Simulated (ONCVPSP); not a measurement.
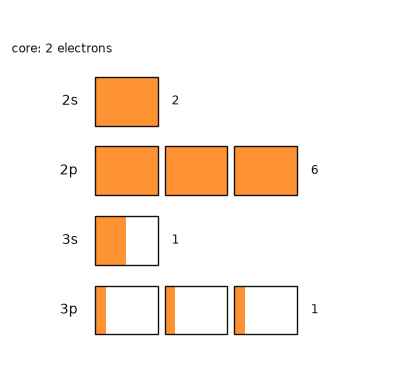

*The valence shells of the reference configuration: a box for each of the 2l + 1 orbitals, shaded by the share of the shell that is filled, with the electron count at the right. The shells are those of the unaltered input.*

**Pseudopotential generation, with input and output: Mg**

System: magnesium (Mg, Z = 12), core [He], reference valence 2s2 2p6 3s1 3p1, valence charge 10. (This line and the method describe the unaltered input from which the odd one was made.)
Method: ONCV potential, LDA (Perdew-Wang 92), scalar-relativistic, made with ONCVPSP 4.0.1.

**The input**
```
# ATOM AND REFERENCE CONFIGURATION
# atsym  z   nc   nv     iexc    psfile
  Mg 12.00    1    4  -001012      upf
#
#   n    l    f
    1    0    2.00
    2    0    2.00
    2    1    6.00
    3    0    1.00
    3    1    1.00
#
# PSEUDOPOTENTIAL AND OPTIMIZATION
# lmax
    1
#
#   l,   rc,      ep,       ncon, nbas, qcut
    0    1.20    0.00    4    9   40.00
    1    1.25    0.00    5    9   13.40
#
# LOCAL POTENTIAL
# lloc, lpopt,  rc(5),   dvloc0
    4    5    1.05    0.00
#
# VANDERBILT-KLEINMAN-BYLANDER PROJECTORs
# l, nproj, debl
    0    2    1.70
    1    2    2.70
#
# MODEL CORE CHARGE
# icmod, fcfact, rcfact
    0    0.00    0.00
#
# LOG DERIVATIVE ANALYSIS
# epsh1, epsh2, depsh
   -4.00    5.00    0.02
#
# OUTPUT GRID
# rlmax, drl
    6.00    0.01
#
# TEST CONFIGURATIONS
# ncnf
    4
# nvcnf
#   n    l    f
    4
    2    0    2.00
    2    1    6.00
    3    0    2.00
    3    1    0.00
#
    4
    2    0    2.00
    2    1    6.00
    3    0    1.00
    3    1    0.00
#
    4
    2    0    2.00
    2    1    6.00
    3    0    0.00
    3    1    0.00
#
    4
    2    0    2.00
    2    1    5.00
    3    0    2.00
    3    1    0.00
#
```

Hardware: 1 CPU thread, shared host.

Launched with:
```bash
oncvpsp.x < Mg.dat > Mg.out
```

**Log (extracts)**
```
ONCVPSP  (Optimized Norm-Conservinng Vanderbilt PSeudopotential)
scalar-relativistic version 4.0.1

#   n    l    f        energy (Ha)
    1    0    2.00    -4.6139548E+01
    2    0    2.00    -2.9899869E+00
    2    1    6.00    -1.7924299E+00
    3    0    1.00    -2.1186727E-01
    3    1    1.00    -7.8133973E-02

Reference configufation results
  iterations    25
  all-electron total energy (Ha)   -1.99326824D+02

Begin loop to  construct optimized pseudo wave functions
and semi-local pseudopoentials for all angular momenta

Calculating optimized projector #   1

 for l=   0

    Fraction of norm inside rc  0.929740
    Optimizing pswf for qcut=  40.00 a_B^-1,  ecut= 800.00 Ha
    Residual kinetic energy error= -8.57D+01 Ha
 ERROR pspot:  first pseudo wave function has node,          program will stop
 ERROR pspot: try changing psp parameters for this l
```

**What the run reported**

```tsv
quantity	value
outcome	ended with an error
```

**What went wrong**

The input is odd on purpose: qcut of l = 0 set to 40.00. The generator stopped with the message “ERROR pspot: first pseudo wave function has node, program will stop”. In words: the optimised pseudo-wave of the first projector has a node, so the radial equation cannot be inverted for a potential. It was at work on the s channel when it stopped.

The ONCVPSP run behind this lasted 0.13 s of wall time on one thread (processor not recorded).
